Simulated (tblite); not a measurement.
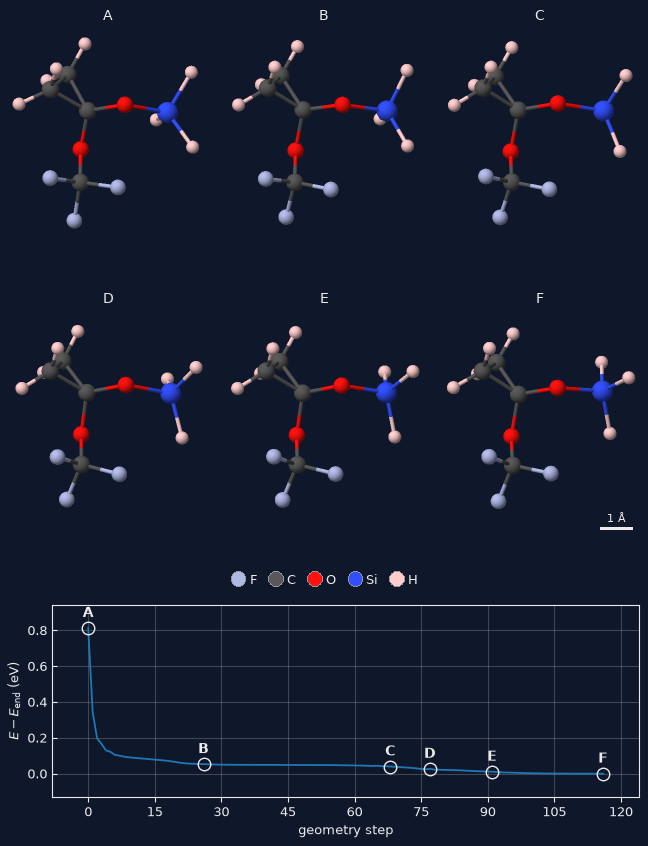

Frames of a relaxation of C4H7F3O2Si, marked on the history of the run. The picture is a ball-and-stick view, seen at a tilt.

These are results of tblite 0.8.0, GFN2-xTB geometry optimisation, gas phase, not measurements. 

> Describe the path.

The atom that moves furthest after the best rigid fit is an H atom (1.38 Å). By element the largest moves are H 1.38 Å, F 0.43 Å, O 0.24 Å, C 0.24 Å, Si 0.17 Å. Some distances before and after: C–F 1.414 → 1.332 Å, O–Si 1.711 → 1.646 Å, C–O 1.380 → 1.320 Å, C–O 1.377 → 1.433 Å. Among the angles between lasting bonds that change: C–O–Si 112.0° → 128.7°, O–Si–H 106.6° → 97.0°, H–Si–H 105.4° → 114.4°. Among other motions, torsion angles change about O–Si by about 55°. The energy falls by 0.813 eV in 116 geometry steps. From step 0 to 26: an H atom moves most (0.26 Å), energy −0.759 eV. From step 26 to 68: an H atom moves most (0.43 Å), energy −0.013 eV. From step 68 to 77: H atoms move most (0.44 Å), energy −0.013 eV. From step 77 to 91: an H atom moves most (0.26 Å), energy −0.016 eV. From step 91 to 116: H atoms move most (0.33 Å), energy −0.011 eV.

```tsv
step	E − E(0), eV
0	0.0000
1	-0.4685
2	-0.6157
3	-0.6466
4	-0.6827
5	-0.6908
6	-0.7075
7	-0.7122
8	-0.7174
9	-0.7207
10	-0.7235
16	-0.7364
21	-0.7526
27	-0.7603
32	-0.7629
38	-0.7635
43	-0.7638
49	-0.7642
55	-0.7650
60	-0.7667
66	-0.7706
71	-0.7773
77	-0.7859
83	-0.7931
88	-0.7988
94	-0.8062
99	-0.8096
105	-0.8118
110	-0.8123
116	-0.8126
```

The GFN2-xTB geometry optimisation behind this (17 atoms in its input) took 0.89 s on one thread of Arm Neoverse V1, with a peak memory of 0.18 GiB. The host was shared with other jobs, which can slow a run.
